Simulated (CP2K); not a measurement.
## A series of single points on CrB

System: CrB (Fm-3m, 2 atoms in the cell).
Method: Kohn-Sham DFT of a periodic cell, PBE, GTH-PBE with UZH-TZVP basis (short-range sets on d metals), spin-polarised (CP2K 2026.2).

The 6 runs differ only in the geometry, by an even scaling of the cell at fixed fractional positions. The structure was built on a prototype by a generator; it need not be a known phase.

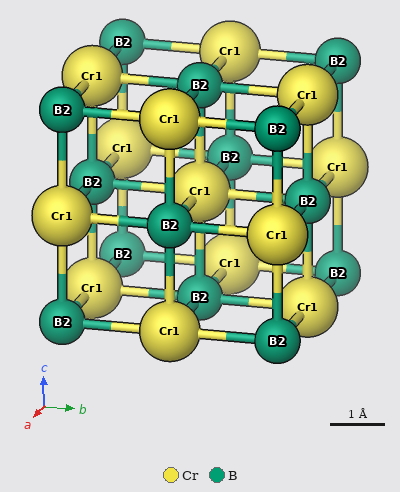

Figure 1. The structure of run 4 (ball-and-stick view of the cell 4 times as large as that of the calculation, set on its symmetry axes, seen slightly off an axis; atoms are numbered from 1 in the order of the input).

## Input of run 4
```
&GLOBAL
  PROJECT crb_eos
  RUN_TYPE ENERGY_FORCE
  PRINT_LEVEL LOW
&END GLOBAL
&FORCE_EVAL
  METHOD QS
  STRESS_TENSOR ANALYTICAL
  &DFT
    BASIS_SET_FILE_NAME BASIS_MOLOPT_UCL
    BASIS_SET_FILE_NAME BASIS_MOLOPT_UZH
    POTENTIAL_FILE_NAME GTH_POTENTIALS
    UKS T
    MULTIPLICITY 4
    WFN_RESTART_FILE_NAME previous-RESTART.kp
    &MGRID
      CUTOFF 500
      REL_CUTOFF 60
      NGRIDS 4
    &END MGRID
    &QS
      METHOD GPW
      EPS_DEFAULT 1.0E-10
    &END QS
    &KPOINTS
      SCHEME MONKHORST-PACK 11 11 11
      GAMMA_CENTERED T
      SYMMETRY T
      SYMMETRY_BACKEND SPGLIB
    &END KPOINTS
    &SCF
      SCF_GUESS RESTART
      EPS_SCF 1.0E-6
      MAX_SCF 150
      ADDED_MOS 13 16
      CHOLESKY OFF
      EPS_EIGVAL 1.0E-7
      &DIAGONALIZATION ON
        ALGORITHM STANDARD
      &END DIAGONALIZATION
      &MIXING ON
        METHOD PULAY_MIXING
        ALPHA 0.4
        BETA 1.5
        NBUFFER 6
      &END MIXING
      &SMEAR ON
        METHOD FERMI_DIRAC
        ELECTRONIC_TEMPERATURE [K] 580.226
      &END SMEAR
    &END SCF
    &XC
      &XC_FUNCTIONAL PBE
      &END XC_FUNCTIONAL
    &END XC
    &PRINT
      &KPOINTS ON
      &END KPOINTS
      &MULLIKEN ON
      &END MULLIKEN
      &MO ON
        ENERGIES T
        OCCUPATION_NUMBERS T
        &EACH
          QS_SCF 0
        &END EACH
        ADD_LAST NUMERIC
      &END MO
    &END PRINT
  &END DFT
  &SUBSYS
    &CELL
      A 2.9605897897 0.0000000000 0.0000000000
      B 1.4802948949 2.5639459680 0.0000000000
      C 1.4802948949 0.8546486560 2.4173114409
      PERIODIC XYZ
    &END CELL
    &COORD
      SCALED
      Cr  0.5000000000 0.5000000000 0.5000000000
      B   0.0000000000 0.0000000000 0.0000000000
    &END COORD
    &KIND Cr
      BASIS_SET TZVP-MOLOPT-SR-GTH-q14
      POTENTIAL GTH-PBE-q14
      MAGNETIZATION 3.0
    &END KIND
    &KIND B
      BASIS_SET TZVP-MOLOPT-PBE-GTH-q3
      POTENTIAL GTH-PBE-q3
      POTENTIAL_FILE_NAME POTENTIAL_UZH
    &END KIND
    &PRINT
      &ATOMIC_COORDINATES ON
      &END ATOMIC_COORDINATES
      &CELL ON
      &END CELL
      &SYMMETRY ON
      &END SYMMETRY
    &END PRINT
  &END SUBSYS
  &PRINT
    &FORCES ON
    &END FORCES
    &STRESS_TENSOR ON
    &END STRESS_TENSOR
  &END PRINT
&END FORCE_EVAL
```

Command:
```bash
OMP_NUM_THREADS=1 cp2k.psmp -i crb_eos.inp -o crb_eos.out
```

Lattice vectors (Å) and fractional positions of run 4:
```
   2.960590    0.000000    0.000000
   1.480295    2.563946    0.000000
   1.480295    0.854649    2.417311
Cr  0.500000  0.500000  0.500000
B   0.000000  0.000000  0.000000
```

Run 3 differs from it as follows:
```diff
-      A 2.9605897897 0.0000000000 0.0000000000
-      B 1.4802948949 2.5639459680 0.0000000000
-      C 1.4802948949 0.8546486560 2.4173114409
+      A 2.9213720622 0.0000000000 0.0000000000
+      B 1.4606860311 2.5299824197 0.0000000000
+      C 1.4606860311 0.8433274732 2.3852903004
```

## Results, with one run withheld

```csv
run,volume per atom (Å³),"free energy per atom, from the lowest run given (meV)",pressure (GPa)
1,8.455,24.97,17.82
2,8.635,8.75,11.17
3,8.815,?,?
4,9.175,0.00,−5.15
5,9.355,8.47,−9.60
6,9.534,21.51,−13.61
```

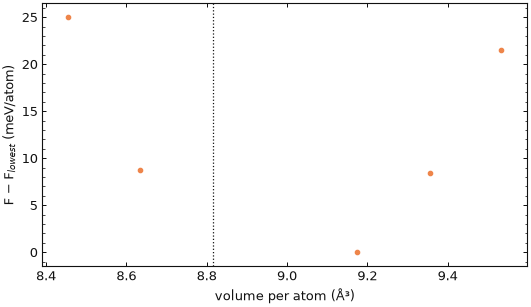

Figure 2. Free energy per atom of the runs given; the dotted line marks run 3.

What should run 3 give?

A cubic polynomial in V^(−2/3) (the Birch–Murnaghan form), fitted to the 5 runs given, misses them by at most 0.04 meV per atom. With x = V^(−2/3) − 0.23087 Å⁻², it reads F = −3.0235 − 305.61 x + 3.0635e+05 x² − 38702 x³ (meV per atom). At run 3 it gives −0.39 meV per atom, and the run itself gives −0.37. The slope of the fit gives a pressure −dF/dV of 5.17 GPa there, and the run prints 5.17 GPa. The fit has its minimum at 8.986 Å³ per atom, where V d²F/dV² gives 260 GPa: the bulk modulus at this level, since symmetry fixes the shape and the positions.

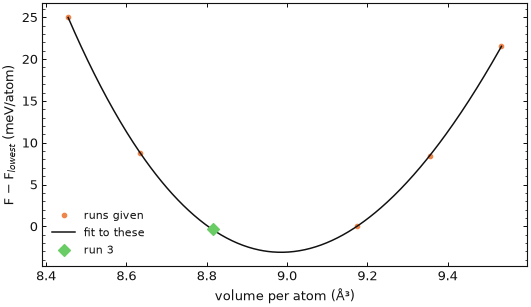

Figure 3. The fit and the withheld run.

## Some lines of the output (run 3)
```
[...]
 CELL_REF| Volume [angstrom^3]:                                        17.629728
                        Smear method:                                FERMI_DIRAC
  Step     Update method      Time    Convergence         Total energy    Change
  Fermi energy:                                                 0.49701137723593
  Total energy:                                               -89.68119518592596
  Total energy (extrapolated to T->0):                        -89.68099275805366
 MO| E(Fermi):            0.497011 a.u.         13.524367 eV
 MO| Band gap:            0.000000 a.u.          0.000001 eV
 MO| Band gap:            0.010321 a.u.          0.280861 eV
 MO| Band gap:            0.031938 a.u.          0.869090 eV
 MO| Band gap:            0.058881 a.u.          1.602226 eV
 MO| Band gap:            0.091920 a.u.          2.501258 eV
 MO| Band gap:            0.133073 a.u.          3.621095 eV
 MO| Band gap:            0.105736 a.u.          2.877218 eV
```

Time and hardware: 6 timed runs behind this (PBE single point; inputs of 2 atoms) needed 2.1 to 2.5 min of wall time each (median 2.3 min), on one thread of Arm Neoverse V2. The hosts were shared with other jobs, which can slow a run.
